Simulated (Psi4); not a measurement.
# Single-point calculation of PO2 (charge +1)

System: PO2, charge +1, SMILES O=[P+]=O.
Method: r2SCAN/cc-pVTZ, RKS (Psi4 1.11).

The geometry comes from this level: GFN2-xTB.

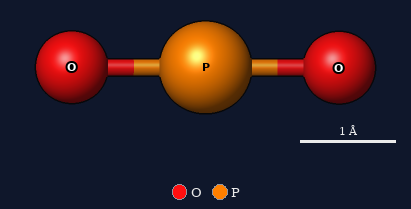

**Figure 1.** The input geometry (ball-and-stick view, seen on its broad side). Bond lengths as drawn: O–P 1.41 Å.

**The input (run.py)**
```python
import numpy as np
from ase.calculators.psi4 import Psi4
from ase.io import read

a = read('o2p.xyz')
calc = Psi4(atoms=a, method='r2scan', basis='cc-pVTZ', memory='1600MB', num_threads=1, charge=1, multiplicity=1, label='psi4-calc')
calc.psi4.set_options({'puream': True, 'e_convergence': 1e-09, 'd_convergence': 1e-08, 'scf_type': 'pk', 'dft_radial_points': 99, 'dft_spherical_points': 590})
a.calc = calc

print(f'energy: {a.get_potential_energy():.6f} eV')
```

**File o2p.xyz**
```
3
O2P
O      0.792290     1.025900     0.548180
P      0.000230    -0.000210     0.000340
O     -0.792520    -1.025690    -0.548520
```

Machine: 1 thread of INTEL XEON PLATINUM @ 2.10GHz (Emerald Rapids), 24 GiB of memory available, shared host.

Launched with:
```bash
python run.py
```

**What the program printed**
```
=> Loading Basis Set <=

    Name: CC-PVTZ
    Role: ORBITAL
    Keyword: BASIS

         ---------------------------------------------------------
                                   SCF
                              RKS Reference
                        1 Threads,   1525 MiB Core
         ---------------------------------------------------------

  ==> Geometry <==

    Molecular point group: c1
    Full point group: C1

    Geometry (in Angstrom), charge = 1, multiplicity = 1:

       Center              X                  Y                   Z               Mass
    ------------   -----------------  -----------------  -----------------  -----------------
         O            0.792235283698     1.025949958363     0.548099115031    15.994914619570
         P            0.000175283698    -0.000160041637     0.000259115031    30.973761998420
         O           -0.792574716302    -1.025640041637    -0.548600884969    15.994914619570

  Running in c1 symmetry.

  Rotational constants: A = 2371723.91130  B =      0.26603  C =      0.26603 [cm^-1]
  Rotational constants: A = 71102494106.63853  B =   7975.42711  C =   7975.42622 [MHz]
  Nuclear repulsion =  102.269076955648416

  Charge       = 1
  Multiplicity = 1
  Electrons    = 30
  Nalpha       = 15
  Nbeta        = 15

  ==> Algorithm <==

  SCF Algorithm Type is PK.
  DIIS enabled.
  MOM disabled.
  Fractional occupation disabled.
  Guess Type is SAD.
  Energy threshold   = 1.00e-09
  Density threshold  = 1.00e-08
  Integral threshold = 1.00e-12

  ==> Primary Basis <==

  Basis Set: CC-PVTZ
    Blend: CC-PVTZ
    Number of shells: 32
    Number of basis functions: 94
    Number of Cartesian functions: 109
    Spherical Harmonics?: true
    Max angular momentum: 3

  ==> DFT Potential <==

   => LibXC <=

    Version 7.1.2

   => Composite Functional: R2SCAN <=

    r2SCAN Meta-GGA XC Functional  (0.1021/acs.jpclett.0c02405)

    Deriv               =              1
    GGA                 =           TRUE
    Meta                =           TRUE

    Exchange Hybrid     =          FALSE
    MP2 Hybrid          =          FALSE

   => Exchange Functionals <=

    1.0000   XC_MGGA_X_R2SCAN

   => Correlation Functionals <=

    1.0000   XC_MGGA_C_R2SCAN

   => LibXC Density Thresholds  <==

    XC_MGGA_C_R2SCAN:  1.00E-15
    XC_MGGA_X_R2SCAN:  1.00E-11

   => Molecular Quadrature <=

    Radial Scheme          =       TREUTLER
    Pruning Scheme         =           NONE
    Nuclear Scheme         =       TREUTLER

    Blocking Scheme        =         OCTREE
    BS radius alpha        =              1
    Pruning alpha          =              1
    Radial Points          =             99
    Spherical Points       =            590
    Total Points           =         166450
    Total Blocks           =           1277
    Max Points             =            256
    Max Functions          =             94
    Weights Tolerance      =       1.00E-15

  ==> Integral Setup <==

  Using in-core PK algorithm.
   Calculation information:
      Number of atoms:                   3
      Number of AO shells:              32
      Number of primitives:            112
      Number of atomic orbitals:       109
      Number of basis functions:        94

      Integral cutoff                 1.00e-12
      Number of threads:                 1

  Performing in-core PK
  Using 19940690 doubles for integral storage.
  We computed 135131 shell quartets total.
  Whereas there are 139656 unique shell quartets.

  ==> DiskJK: Disk-Based J/K Matrices <==

    J tasked:                  Yes
    K tasked:                   No
    wK tasked:                  No
    Memory [MiB]:              595
    Schwarz Cutoff:          1E-12

  Cached 50.0% of DFT collocation blocks in 0.457 [GiB].

  Minimum eigenvalue in the overlap matrix is 2.1263168096E-03.
  Reciprocal condition number of the overlap matrix is 5.2433433414E-04.
    Using symmetric orthogonalization.

  ==> Pre-Iterations <==

  SCF Guess: Superposition of Atomic Densities via on-the-fly atomic UHF (no occupation information).

   -------------------------
    Irrep   Nso     Nmo
   -------------------------
     A         94      94
   -------------------------
    Total      94      94
   -------------------------

  ==> Iterations <==

                        Total Energy        Delta E     RMS |[F,P]|

   @RKS iter SAD:  -491.63343913081445   -4.91633e+02   0.00000e+00
   @RKS iter   1:  -491.08580259842256    5.47637e-01   9.36053e-03 DIIS/ADIIS
   @RKS iter   2:  -489.59096124013769    1.49484e+00   2.17116e-02 DIIS/ADIIS
   @RKS iter   3:  -491.37108811382234   -1.78013e+00   1.26720e-03 DIIS/ADIIS
   @RKS iter   4:  -491.37434703811186   -3.25892e-03   4.61828e-04 DIIS/ADIIS
   @RKS iter   5:  -491.37502347998077   -6.76442e-04   1.45730e-04 DIIS/ADIIS
   @RKS iter   6:  -491.37504223310810   -1.87531e-05   1.25720e-04 DIIS/ADIIS
   @RKS iter   7:  -491.37509737677510   -5.51437e-05   1.86381e-05 DIIS
   @RKS iter   8:  -491.37509858091761   -1.20414e-06   1.22776e-06 DIIS
   @RKS iter   9:  -491.37509858496094   -4.04333e-09   1.14138e-07 DIIS
   @RKS iter  10:  -491.37509858500954   -4.86011e-11   8.27371e-09 DIIS
  Energy and wave function converged.

  ==> Post-Iterations <==

   Electrons on quadrature grid:
      Ntotal   =   29.9999999052 ; deviation = -9.483e-08

    Orbital Energies [Eh]
    ---------------------

    Doubly Occupied:

       1A    -77.243287     2A    -19.353801     3A    -19.353792
       4A     -6.938513     5A     -5.084269     6A     -5.084269
       7A     -5.077228     8A     -1.383279     9A     -1.339675
      10A     -0.824176    11A     -0.737002    12A     -0.735984
      13A     -0.735984    14A     -0.671006    15A     -0.671006

    Virtual:

      16A     -0.486721    17A     -0.375180    18A     -0.375179
      19A     -0.056155    20A     -0.056154    21A     -0.043920
      22A     -0.029350    23A      0.023313    24A      0.023313
      25A      0.171452    26A      0.171453    27A      0.296874
      28A      0.308072    29A      0.344058    30A      0.361560
      31A      0.361560    32A      0.474651    33A      0.474651
      34A      0.773330    35A      0.773330    36A      0.793883
      37A      0.831869    38A      0.918788    39A      0.918793
      40A      0.927948    41A      1.007400    42A      1.007400
      43A      1.034489    44A      1.034489    45A      1.135243
      46A      1.135244    47A      1.233891    48A      1.233891
      49A      1.242006    50A      1.535477    51A      1.535477
      52A      1.601300    53A      1.604636    54A      1.604637
      55A      1.850483    56A      1.850484    57A      1.939915
      58A      2.195843    59A      2.316664    60A      2.316664
      61A      2.996554    62A      3.156162    63A      3.355421
      64A      3.355423    65A      3.834076    66A      3.834076
      67A      4.645308    68A      4.837608    69A      4.837609
      70A      4.855039    71A      4.855039    72A      4.876963
      73A      4.876963    74A      4.969853    75A      5.056757
      76A      5.056759    77A      5.145225    78A      5.145226
      79A      5.273780    80A      5.273781    81A      5.350145
      82A      5.426943    83A      5.959415    84A      5.959420
      85A      6.052553    86A      6.052556    87A      6.418139
      88A      6.418139    89A      6.580674    90A      6.725825
      91A      6.725827    92A      6.771841    93A      8.370725
      94A     12.373494

    Final Occupation by Irrep:
              A
    DOCC [    15 ]
    NA   [    15 ]
    NB   [    15 ]

  @RKS Final Energy:  -491.37509858500954

   => Energetics <=

    Nuclear Repulsion Energy =            102.2690769556484156
    One-Electron Energy =                -871.1860094873629805
    Two-Electron Energy =                 317.5909604763347147
    DFT Exchange-Correlation Energy =     -40.0491265296297101
    Empirical Dispersion Energy =           0.0000000000000000
    VV10 Nonlocal Energy =                  0.0000000000000000
    Total Energy =                       -491.3750985850095390

Computation Completed

Properties will be evaluated at   0.000000,   0.000000,   0.000000 [a0]

Properties computed using the SCF density matrix

 Multipole Moments:

 ------------------------------------------------------------------------------------
     Multipole            Electronic (a.u.)      Nuclear  (a.u.)        Total (a.u.)
 ------------------------------------------------------------------------------------

 L = 1.  Multiply by 2.5417464519 to convert [e a0] to [Debye]
 Dipole X            :          0.0006893           -0.0001629            0.0005263
 Dipole Y            :         -0.0007022            0.0001487           -0.0005535
 Dipole Z            :          0.0010449           -0.0002408            0.0008040
 Magnitude           :                                                    0.0011090

 ------------------------------------------------------------------------------------

	total time  =         10 seconds =       0.17 minutes
```

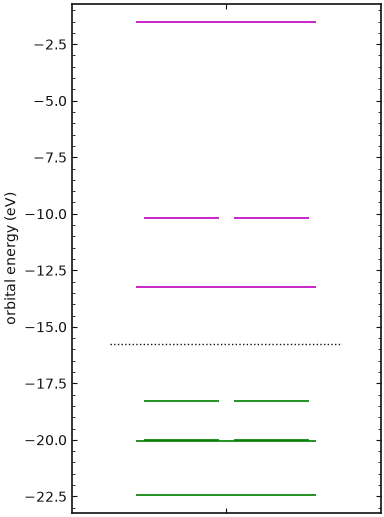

**Figure 2.** Orbital energies near the frontier; the dotted line parts filled from empty levels, and levels within 0.02 eV of each other stand side by side. Highest filled −18.26 eV, lowest empty −13.24 eV, 5.02 eV apart.

**Results in brief**

```csv
quantity,value
outcome,converged
total energy,−491.375099 hartree
basis functions,94
HOMO,−18.26 eV
LUMO,−13.24 eV
wall time,12 s
peak memory,1.1 GiB
```
